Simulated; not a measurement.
**F2H4O3W: molecular dynamics**

The plan is to follow the molecule's vibrations and see whether its bonds hold. The start is relaxed first. Runs: 150 steps of 0.25 fs at constant energy, with velocities drawn for 200 K; 150 steps of 0.5 fs under a Langevin thermostat at 500 K.

All numbers below are computed with an electronic-structure code (RKS PBE-D4/def2-SVP).

## (1) Starting point

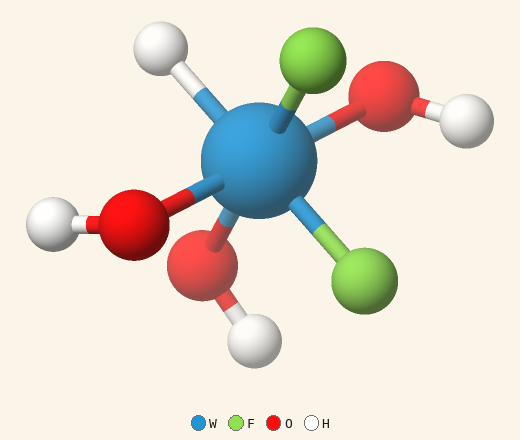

Start, viewed from a free direction; tungsten blue, fluorine green, oxygen red, hydrogen white.

As a file:

```xyz
10

W     0.0000    0.0000    0.0000
F     0.0000    0.0000    1.8500
F     1.8500    0.0000    0.0000
O     0.0000    1.9400    0.0000
H    -0.6343    2.2771   -0.7100
O    -1.9400    0.0000    0.0000
H    -2.2771   -0.1263    0.9437
O     0.0000   -1.9400    0.0000
H     0.3816   -2.2771    0.8723
H     0.0000    0.0000   -1.7200
```

## (2) Preparing the start

input.yaml

```yaml
crystal:
  periodic: [false, false, false]
  atoms:
    - { symbol: W, position_ang: [0.0, 0.0, 0.0] }
    - { symbol: F, position_ang: [0.0, 0.0, 1.85] }
    - { symbol: F, position_ang: [1.85, 0.0, 0.0] }
    - { symbol: O, position_ang: [0.0, 1.94, 0.0] }
    - { symbol: H, position_ang: [-0.6343, 2.2771, -0.71] }
    - { symbol: O, position_ang: [-1.94, 0.0, 0.0] }
    - { symbol: H, position_ang: [-2.2771, -0.1263, 0.9437] }
    - { symbol: O, position_ang: [0.0, -1.94, 0.0] }
    - { symbol: H, position_ang: [0.3816, -2.2771, 0.8723] }
    - { symbol: H, position_ang: [0.0, 0.0, -1.72] }
basis:
  gaussian: { orbitals: def2-SVP }
hamiltonian:
  xc: pbe
  dispersion: d4
relax:
  f_tol: 0.02
  max_steps: 40
```

Command:

```
$ dft run input.yaml --threads 2 --pin off --max-ram 3072MiB --backend cpu --events-out ev --progress --plain --runs-dir out
```

Standard output, shortened:

```text
Warning: RAYON_NUM_THREADS=2 ignored (pool sized by the plan → 2); use --threads N
[...]
Functional definition: PBE
[...]
1264 factors; their error is unknown
[...]
mean field -13450.16205427 eV, -494.2843386470 hartree, gradient 2.5e-5 eV, S^2 0.000000; 0 other end points of the search recorded, 0 dependent functions left out
[...]
reference -13450.16212735 eV, -494.2843413329 hartree; 30, 30 occupied and 92, 92 virtual orbitals, 1264 factors
relax step   1: F+E_penalty+E_count = -13450.37857231 eV  Δ(F+E_penalty+E_count) = +0.000e0 eV  max|allowed force component| = 2.711e0 eV/Å  Δτ_max = 0.0000 Å  (36 SCF iters, accepted)
[...]
relax step   5: F+E_penalty+E_count = -13451.32397501 eV  Δ(F+E_penalty+E_count) = -9.722e-2 eV  max|allowed force component| = 3.074e-1 eV/Å  Δτ_max = 0.1998 Å  (38 SCF iters, accepted)
[...]
relax step   9: F+E_penalty+E_count = -13451.59692332 eV  Δ(F+E_penalty+E_count) = -3.559e-2 eV  max|allowed force component| = 2.722e-1 eV/Å  Δτ_max = 0.0595 Å  (32 SCF iters, accepted)
[...]
relax step  13: F+E_penalty+E_count = -13451.65158662 eV  Δ(F+E_penalty+E_count) = -1.997e-2 eV  max|allowed force component| = 6.619e-1 eV/Å  Δτ_max = 0.0989 Å  (39 SCF iters, accepted)
[...]
relax step  16: F+E_penalty+E_count = -13451.68933856 eV  Δ(F+E_penalty+E_count) = -6.720e-3 eV  max|allowed force component| = 3.371e-1 eV/Å  Δτ_max = 0.1461 Å  (39 SCF iters, accepted)
[...]
relax step  17: F+E_penalty+E_count = -13451.69781869 eV  Δ(F+E_penalty+E_count) = -8.480e-3 eV  max|allowed force component| = 1.543e-1 eV/Å  Δτ_max = 0.0359 Å  (33 SCF iters, accepted)
```

## (3) The log goes on: start relaxed

Output, continued, shortened:

```text
[...]
1264 factors; their error is unknown
mean field -13451.49149748 eV, -494.3331947839 hartree, gradient 2.3e-5 eV, S^2 0.000000; 0 other end points of the search recorded, 0 dependent functions left out
[...]
reference -13451.49156983 eV, -494.3331974430 hartree; 30, 30 occupied and 92, 92 virtual orbitals, 1264 factors
relax step  18: F+E_penalty+E_count = -13451.70422757 eV  Δ(F+E_penalty+E_count) = -6.409e-3 eV  max|allowed force component| = 1.960e-1 eV/Å  Δτ_max = 0.0470 Å  (33 SCF iters, accepted)
[...]
relax step  21: F+E_penalty+E_count = -13451.74132038 eV  Δ(F+E_penalty+E_count) = -1.290e-2 eV  max|allowed force component| = 2.877e-1 eV/Å  Δτ_max = 0.1768 Å  (38 SCF iters, accepted)
[...]
relax step  24: F+E_penalty+E_count = -13451.75122212 eV  Δ(F+E_penalty+E_count) = -1.049e-3 eV  max|allowed force component| = 4.759e-2 eV/Å  Δτ_max = 0.0346 Å  (32 SCF iters, accepted)
[...]
Atom 0 at    -0.070998     0.117688     0.172844 Å, force    -0.005763    -0.013183    -0.004848 eV/Å
Atom 1 at    -0.155993    -0.766364     1.920946 Å, force    -0.000951    -0.000363     0.007260 eV/Å
Atom 2 at     1.716472     0.434486     0.673943 Å, force     0.000485     0.001385    -0.000505 eV/Å
Atom 3 at    -0.083731     1.850903    -0.568713 Å, force    -0.000938     0.008618    -0.000058 eV/Å
Atom 4 at    -0.066564     2.212394    -1.471169 Å, force     0.001206    -0.001441    -0.001404 eV/Å
Atom 5 at    -1.919363     0.320612     0.518724 Å, force     0.004606     0.002772    -0.000269 eV/Å
Atom 6 at    -2.326134    -0.229052     1.218201 Å, force    -0.000162    -0.000796     0.001109 eV/Å
Atom 7 at     0.206985    -1.731363    -0.290589 Å, force     0.008160     0.004141     0.000398 eV/Å
Atom 8 at     0.318887    -2.201320     0.571257 Å, force    -0.004867    -0.001567    -0.001578 eV/Å
Atom 9 at    -0.239361    -0.134284    -1.509445 Å, force    -0.001776     0.000434    -0.000104 eV/Å
Dipole moment:    -0.332631     0.139457    -0.187859 e Å
```

It took 92 s on 2 threads of Arm Neoverse V2, shared host; peak memory 0.17 GiB.

Relaxation path, one in 2:

| step | energy from step 1 (eV) | largest force component (eV/Å) |
| --- | --- | --- |
| 1 | 0.0000 | 2.7109 |
| 3 | -0.5751 | 1.7388 |
| 5 | -0.9454 | 0.3074 |
| 7 | -1.1016 | 0.4834 |
| 9 | -1.2184 | 0.2722 |
| 11x | -1.1689 | 1.9265 |
| 13 | -1.2730 | 0.6619 |
| 15 | -1.3040 | 0.2109 |
| 17 | -1.3192 | 0.1543 |
| 19 | -1.3318 | 0.4494 |
| 21 | -1.3627 | 0.2877 |
| 23 | -1.3716 | 0.0832 |
| 25 | -1.3736 | 0.1524 |
| 27 | -1.3745 | 0.0208 |
| 29 | -1.3747 | 0.0319 |
| 30 | -1.3747 | 0.0132 |

Step 1 is the start. 2 steps were tried and not accepted (marked x).

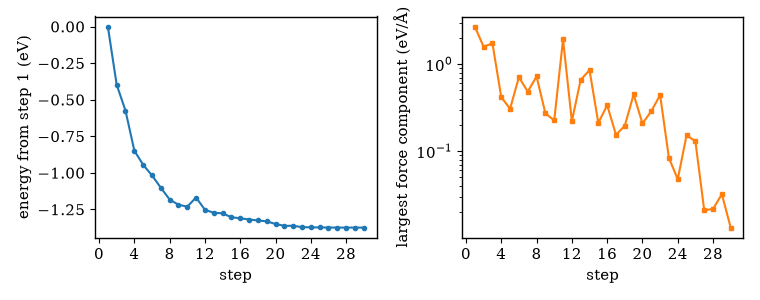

Energy and largest force along the relaxation.

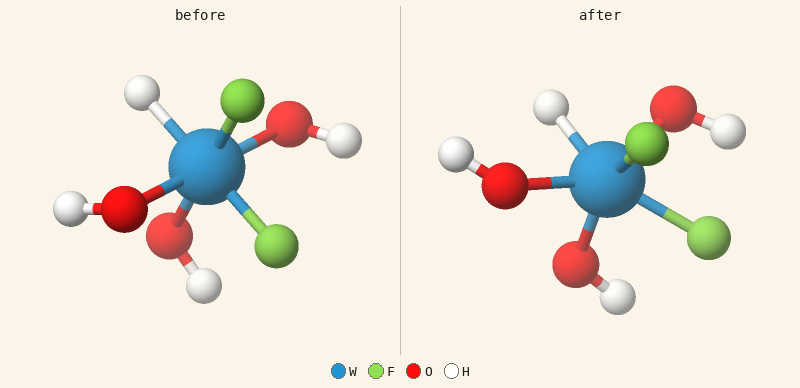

The structure before (left) and after (right), drawn at the same scale.

After: Bond lengths: W1–F2 1.961 Å, W1–F3 1.883 Å, W1–O4 1.885 Å, O4–H5 0.972 Å, W1–O6 1.891 Å, O6–H7 0.978 Å, W1–O8 1.926 Å, O8–H9 0.988 Å, W1–H10 1.709 Å. Angles (14 of 18 angles, heavy atoms first): F2–W1–F3 83.1°, F2–W1–O4 139.9°, F2–W1–O6 81.0°, F2–W1–O8 77.8°, F3–W1–O4 87.5°, F3–W1–O6 149.4°, F3–W1–O8 95.1°, O4–W1–O6 88.1°, O4–W1–O8 142.1°, O6–W1–O8 106.7°, F2–W1–H10 143.8°, F3–W1–H10 112.3°, O4–W1–H10 75.4°, O6–W1–H10 95.7°.

## (4) Run 1

150 steps of 0.25 fs at constant energy, with velocities drawn for 200 K, from the relaxed start.

input.yaml

```yaml
crystal:
  periodic: [false, false, false]
  atoms:
    - { symbol: W, position_ang: [-0.070998, 0.117688, 0.172844] }
    - { symbol: F, position_ang: [-0.155993, -0.766364, 1.920946] }
    - { symbol: F, position_ang: [1.716472, 0.434486, 0.673943] }
    - { symbol: O, position_ang: [-0.083731, 1.850903, -0.568713] }
    - { symbol: H, position_ang: [-0.066564, 2.212394, -1.471169] }
    - { symbol: O, position_ang: [-1.919363, 0.320612, 0.518724] }
    - { symbol: H, position_ang: [-2.326134, -0.229052, 1.218201] }
    - { symbol: O, position_ang: [0.206985, -1.731363, -0.290589] }
    - { symbol: H, position_ang: [0.318887, -2.20132, 0.571257] }
    - { symbol: H, position_ang: [-0.239361, -0.134284, -1.509445] }
basis:
  gaussian: { orbitals: def2-SVP }
hamiltonian:
  xc: pbe
  dispersion: d4
md:
  timestep: 0.25
  n_steps: 150
  ensemble: nve
  temperature: 200.0
  initial_velocities: maxwell_boltzmann
  seed: 253307
```

Command:

```
$ dft run input.yaml --threads 2 --pin off --max-ram 3072MiB --backend cpu --events-out ev --progress --plain --runs-dir out
```

Standard output, shortened:

```text
Warning: RAYON_NUM_THREADS=2 ignored (pool sized by the plan → 2); use --threads N
[...]
Functional definition: PBE
[...]
1264 factors; their error is unknown
[...]
mean field -13451.54000707 eV, -494.3349774784 hartree, gradient 3.6e-5 eV, S^2 0.000000; 0 other end points of the search recorded, 0 dependent functions left out
[...]
reference -13451.54007952 eV, -494.3349801411 hartree; 30, 30 occupied and 92, 92 virtual orbitals, 1264 factors
md step     0: t =     0.00 fs  T =   200.0 K  F+E_penalty+E_count = -13451.75330006 eV  E_kin = 0.206816 eV  conserved = -13451.54648406 eV  (34 SCF iters)
[...]
md step    18: t =     4.50 fs  T =   143.6 K  F+E_penalty+E_count = -13451.69495490 eV  E_kin = 0.148505 eV  conserved = -13451.54644955 eV  (35 SCF iters, 5 dispersion substeps)
[...]
md step    36: t =     9.00 fs  T =    90.4 K  F+E_penalty+E_count = -13451.63996722 eV  E_kin = 0.093532 eV  conserved = -13451.54643540 eV  (34 SCF iters, 5 dispersion substeps)
[...]
md step    54: t =    13.50 fs  T =    99.0 K  F+E_penalty+E_count = -13451.64880774 eV  E_kin = 0.102358 eV  conserved = -13451.54644973 eV  (35 SCF iters, 5 dispersion substeps)
[...]
md step    72: t =    18.00 fs  T =   102.5 K  F+E_penalty+E_count = -13451.65245986 eV  E_kin = 0.106010 eV  conserved = -13451.54644943 eV  (35 SCF iters, 5 dispersion substeps)
md step    73: t =    18.25 fs  T =   101.7 K  F+E_penalty+E_count = -13451.65164821 eV  E_kin = 0.105197 eV  conserved = -13451.54645095 eV  (35 SCF iters, 5 dispersion substeps)
md step    74: t =    18.50 fs  T =   100.6 K  F+E_penalty+E_count = -13451.65044958 eV  E_kin = 0.103999 eV  conserved = -13451.54645013 eV  (35 SCF iters, 5 dispersion substeps)
```

## (5) More of the same log: dynamics from the start

Output, continued, shortened:

```text
md step    75: t =    18.75 fs  T =    99.1 K  F+E_penalty+E_count = -13451.64887812 eV  E_kin = 0.102431 eV  conserved = -13451.54644703 eV  (34 SCF iters, 5 dispersion substeps)
[...]
md step    94: t =    23.50 fs  T =   101.0 K  F+E_penalty+E_count = -13451.65089965 eV  E_kin = 0.104468 eV  conserved = -13451.54643143 eV  (35 SCF iters, 5 dispersion substeps)
[...]
md step   113: t =    28.25 fs  T =   139.7 K  F+E_penalty+E_count = -13451.69090876 eV  E_kin = 0.144459 eV  conserved = -13451.54645006 eV  (33 SCF iters, 5 dispersion substeps)
[...]
md step   132: t =    33.00 fs  T =   118.4 K  F+E_penalty+E_count = -13451.66889732 eV  E_kin = 0.122451 eV  conserved = -13451.54644682 eV  (35 SCF iters, 5 dispersion substeps)
[...]
Atom 0 at    -0.080873     0.132103     0.182737 Å, force     0.281681    -0.973346    -1.503523 eV/Å
Atom 1 at    -0.128247    -0.689788     1.946455 Å, force    -0.259553    -0.042915     0.110453 eV/Å
Atom 2 at     1.739987     0.306163     0.605980 Å, force     0.357569     0.337452     0.126261 eV/Å
Atom 3 at    -0.061978     1.857437    -0.535734 Å, force     0.084628     0.507628     0.000684 eV/Å
Atom 4 at     0.085930     2.333074    -1.379418 Å, force    -0.078443    -0.271637     0.286651 eV/Å
Atom 5 at    -1.951212     0.208132     0.423614 Å, force    -0.121545    -0.104359     0.879955 eV/Å
Atom 6 at    -2.263635    -0.295597     1.212957 Å, force    -0.154070     0.154968    -0.377303 eV/Å
Atom 7 at     0.251708    -1.740435    -0.293845 Å, force    -0.192266     0.767624     0.132198 eV/Å
Atom 8 at     0.477474    -2.199654     0.551879 Å, force    -0.089829     0.078992    -0.099246 eV/Å
Atom 9 at    -0.327640    -0.018239    -1.542821 Å, force     0.171827    -0.454408     0.443871 eV/Å
Dipole moment:    -0.251921     0.288242    -0.104201 e Å
```

Wall time 7.2 min (2 threads of Arm Neoverse V2, shared host); peak memory 0.17 GiB.

## (6) What the atoms did

The trajectory, every 6 steps (energies from step 0):

| time (fs) | T (K) | potential energy change (meV/atom) | total energy change (meV/atom) |
| --- | --- | --- | --- |
| 0.0 | 200 | 0.0 | 0.00 |
| 1.5 | 186 | 1.4 | 0.00 |
| 3.0 | 164 | 3.7 | 0.01 |
| 4.5 | 144 | 5.8 | 0.00 |
| 6.0 | 115 | 8.8 | 0.01 |
| 7.5 | 95 | 10.9 | 0.01 |
| 9.0 | 90 | 11.3 | 0.00 |
| 10.5 | 85 | 11.9 | 0.01 |
| 12.0 | 86 | 11.8 | 0.01 |
| 13.5 | 99 | 10.4 | 0.00 |
| 15.0 | 103 | 10.0 | 0.00 |
| 16.5 | 102 | 10.1 | 0.01 |
| 18.0 | 103 | 10.1 | 0.00 |
| 19.5 | 93 | 11.1 | 0.01 |
| 21.0 | 85 | 11.9 | 0.01 |
| 22.5 | 93 | 11.1 | 0.01 |
| 24.0 | 105 | 9.8 | 0.01 |
| 25.5 | 118 | 8.5 | 0.01 |
| 27.0 | 134 | 6.9 | 0.00 |
| 28.5 | 140 | 6.2 | 0.00 |
| 30.0 | 136 | 6.6 | 0.01 |
| 31.5 | 132 | 7.1 | 0.00 |
| 33.0 | 118 | 8.4 | 0.00 |
| 34.5 | 95 | 10.9 | 0.01 |
| 36.0 | 74 | 13.1 | 0.01 |
| 37.5 | 60 | 14.5 | 0.01 |

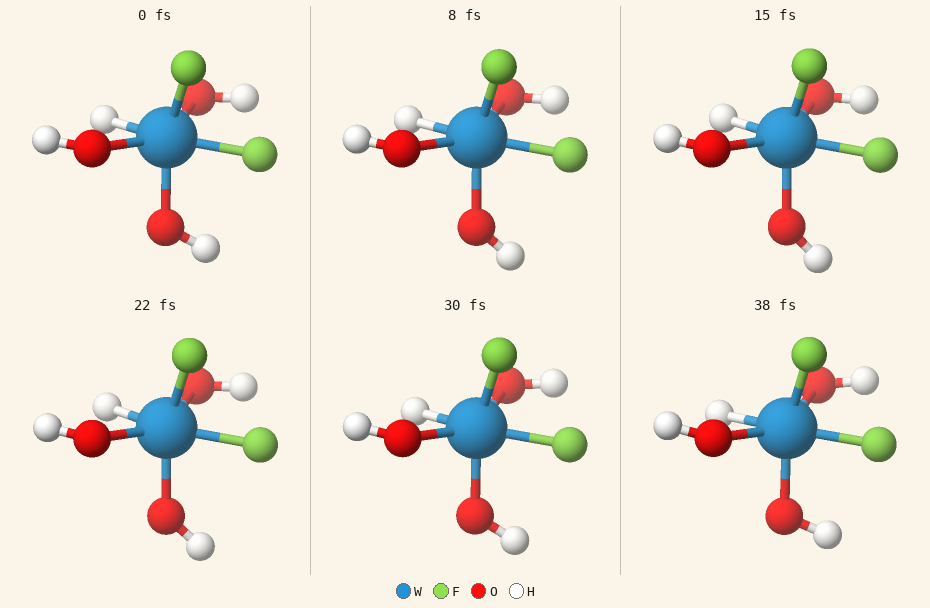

The system at six times, viewed from a chosen angle. Sticks join atoms within a bonding distance in each frame.

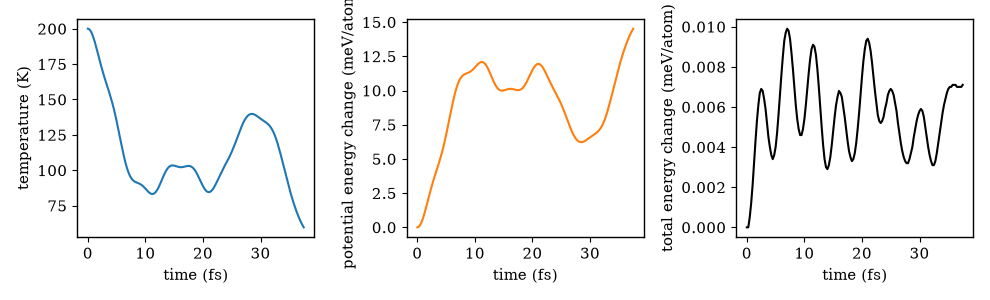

Traces against time; each panel has its own scale.

## (7) Positions and forces

Extended XYZ, with forces in eV/Å:

```xyz
10
time_fs=4.8 T=139 dE=0.0628
W    -0.072    0.118    0.172   -0.156    0.407   -0.070
F    -0.156   -0.758    1.933    0.089   -0.003   -0.087
F     1.726    0.412    0.667   -0.189    0.041   -0.065
O    -0.082    1.861   -0.569    0.027   -0.024    0.262
H    -0.072    2.174   -1.489    0.018    0.043   -0.025
O    -1.922    0.298    0.520   -0.007    0.066   -0.223
H    -2.454   -0.196    1.177    0.240    0.010   -0.020
O     0.217   -1.718   -0.289   -0.068    0.011   -0.059
H     0.308   -2.150    0.598    0.008   -0.080   -0.127
H    -0.229   -0.005   -1.562    0.040   -0.470    0.414
10
time_fs=9.5 T=89 dE=0.1148
W    -0.073    0.119    0.172   -0.199    0.789    0.615
F    -0.155   -0.749    1.944    0.149   -0.035   -0.162
F     1.733    0.389    0.660   -0.297    0.098   -0.114
O    -0.080    1.871   -0.567    0.042   -0.060    0.080
H    -0.074    2.141   -1.505    0.032    0.034    0.196
O    -1.923    0.277    0.519    0.078    0.176   -0.486
H    -2.538   -0.163    1.135    0.281   -0.059    0.079
O     0.227   -1.704   -0.289   -0.113   -0.153   -0.184
H     0.301   -2.121    0.606    0.041   -0.169   -0.070
H    -0.212    0.028   -1.540   -0.013   -0.621    0.045
10
time_fs=14.0 T=102 dE=0.1014
W    -0.075    0.120    0.172   -0.141    0.820    1.090
F    -0.152   -0.741    1.952    0.161   -0.014   -0.261
F     1.737    0.369    0.652   -0.299    0.166   -0.113
O    -0.077    1.879   -0.562    0.028   -0.366    0.259
H    -0.069    2.122   -1.501    0.046    0.163   -0.120
O    -1.924    0.260    0.511    0.126    0.255   -0.602
H    -2.567   -0.147    1.116    0.198   -0.121    0.173
O     0.234   -1.692   -0.290   -0.114   -0.495   -0.119
H     0.302   -2.124    0.598    0.070   -0.153   -0.030
H    -0.199   -0.056   -1.508   -0.075   -0.254   -0.277
10
time_fs=18.8 T=99 dE=0.1044
W    -0.076    0.123    0.174   -0.033    0.316    0.500
F    -0.148   -0.733    1.959    0.127    0.085   -0.383
F     1.737    0.350    0.643   -0.192    0.239   -0.057
O    -0.074    1.883   -0.556    0.014   -0.375   -0.283
H    -0.054    2.131   -1.502    0.047    0.061    0.279
O    -1.923    0.244    0.495   -0.185    0.158   -0.295
H    -2.554   -0.152    1.128    0.307   -0.019   -0.004
O     0.241   -1.687   -0.293   -0.076   -0.893    0.198
H     0.317   -2.155    0.579    0.079   -0.006   -0.092
H    -0.199   -0.189   -1.517   -0.088    0.433    0.138
10
time_fs=23.5 T=101 dE=0.1024
W    -0.078    0.126    0.176    0.180   -0.204    0.155
F    -0.142   -0.723    1.961    0.033    0.132   -0.406
F     1.736    0.333    0.632   -0.005    0.306    0.017
O    -0.071    1.881   -0.551   -0.018   -0.484    0.185
H    -0.029    2.162   -1.476    0.060    0.190   -0.236
O    -1.925    0.232    0.475   -0.146    0.285   -0.248
H    -2.490   -0.171    1.153   -0.007   -0.152    0.183
O     0.246   -1.694   -0.294   -0.085   -0.751    0.116
H     0.350   -2.193    0.552    0.066    0.040    0.087
H    -0.218   -0.238   -1.505   -0.079    0.638    0.148
10
time_fs=28.0 T=139 dE=0.0629
W    -0.080    0.129    0.178    0.438   -0.480    0.276
F    -0.136   -0.713    1.958   -0.092    0.083   -0.267
F     1.734    0.321    0.623    0.210    0.351    0.083
O    -0.068    1.874   -0.546    0.018   -0.072   -0.333
H     0.004    2.217   -1.461    0.006   -0.070    0.344
O    -1.928    0.223    0.454   -0.539    0.047    0.441
H    -2.413   -0.207    1.192    0.146    0.074   -0.253
O     0.250   -1.708   -0.294   -0.119   -0.323    0.129
H     0.392   -2.222    0.541   -0.016    0.223   -0.062
H    -0.252   -0.170   -1.474   -0.051    0.166   -0.357
10
time_fs=32.8 T=122 dE=0.0811
W    -0.080    0.131    0.181    0.476   -0.765   -0.516
F    -0.131   -0.702    1.953   -0.209    0.028   -0.084
F     1.735    0.311    0.614    0.347    0.364    0.123
O    -0.065    1.866   -0.543   -0.019   -0.064    0.480
H     0.044    2.273   -1.412    0.037    0.110   -0.289
O    -1.938    0.214    0.436   -0.171    0.245    0.285
H    -2.319   -0.243    1.205   -0.264   -0.163    0.127
O     0.252   -1.728   -0.293   -0.236    0.491   -0.162
H     0.439   -2.220    0.537   -0.022    0.067    0.133
H    -0.297   -0.063   -1.500    0.062   -0.312   -0.097
10
time_fs=37.5 T=60 dE=0.1452
W    -0.081    0.132    0.183    0.282   -0.973   -1.504
F    -0.128   -0.690    1.946   -0.260   -0.043    0.111
F     1.740    0.306    0.606    0.358    0.338    0.126
O    -0.062    1.857   -0.536    0.085    0.508    0.001
H     0.086    2.333   -1.379   -0.078   -0.272    0.287
O    -1.951    0.208    0.424   -0.121   -0.104    0.880
H    -2.264   -0.296    1.213   -0.154    0.155   -0.377
O     0.252   -1.740   -0.294   -0.192    0.768    0.132
H     0.477   -2.200    0.552   -0.090    0.079   -0.099
H    -0.328   -0.018   -1.543    0.172   -0.454    0.444
```

On run 1: The temperature starts at 200 K and averages 108 K in the second half, where it ranges from 60 to 140 K; a mean near half the start is what vibrations about a minimum give, since they share energy equally between motion and strain. The total energy strays from its start by at most 0.01 meV/atom, under 0.1 % of the mean kinetic energy, which is good for a step of 0.25 fs. The bonding pattern survives the run.

## (8) Run 2

150 steps of 0.5 fs under a Langevin thermostat at 500 K, from the relaxed start.

Changes to input.yaml since step 4:

```diff
@@ -19,7 +19,8 @@
 md:
-  timestep: 0.25
+  timestep: 0.5
   n_steps: 150
-  ensemble: nve
-  temperature: 200.0
+  ensemble: nvt_langevin
+  temperature: 500.0
   initial_velocities: maxwell_boltzmann
-  seed: 253307
+  seed: 103588
+  friction: 0.05
```

Command:

```
$ dft run input.yaml --threads 2 --pin off --max-ram 3072MiB --backend cpu --events-out ev --progress --plain --runs-dir out
```

Standard output, shortened:

```text
Warning: RAYON_NUM_THREADS=2 ignored (pool sized by the plan → 2); use --threads N
[...]
Functional definition: PBE
[...]
1264 factors; their error is unknown
[...]
mean field -13451.54000707 eV, -494.3349774784 hartree, gradient 3.6e-5 eV, S^2 0.000000; 0 other end points of the search recorded, 0 dependent functions left out
[...]
reference -13451.54007952 eV, -494.3349801411 hartree; 30, 30 occupied and 92, 92 virtual orbitals, 1264 factors
md step     0: t =     0.00 fs  T =   450.0 K  F+E_penalty+E_count = -13451.75330006 eV  E_kin = 0.581670 eV  (34 SCF iters)
[...]
md step    18: t =     9.00 fs  T =   334.6 K  F+E_penalty+E_count = -13451.49520373 eV  E_kin = 0.432457 eV  (33 SCF iters, 11 dispersion substeps)
[...]
md step    36: t =    18.00 fs  T =   387.3 K  F+E_penalty+E_count = -13451.47745770 eV  E_kin = 0.500624 eV  (33 SCF iters, 11 dispersion substeps)
[...]
md step    54: t =    27.00 fs  T =   385.1 K  F+E_penalty+E_count = -13451.37593659 eV  E_kin = 0.497829 eV  (34 SCF iters, 11 dispersion substeps)
[...]
md step    72: t =    36.00 fs  T =   311.5 K  F+E_penalty+E_count = -13451.33053698 eV  E_kin = 0.402605 eV  (34 SCF iters, 11 dispersion substeps)
md step    73: t =    36.50 fs  T =   393.4 K  F+E_penalty+E_count = -13451.38409673 eV  E_kin = 0.508500 eV  (35 SCF iters, 11 dispersion substeps)
md step    74: t =    37.00 fs  T =   495.3 K  F+E_penalty+E_count = -13451.43925840 eV  E_kin = 0.640199 eV  (35 SCF iters, 11 dispersion substeps)
```

(Part 1 of 2 ends here.)
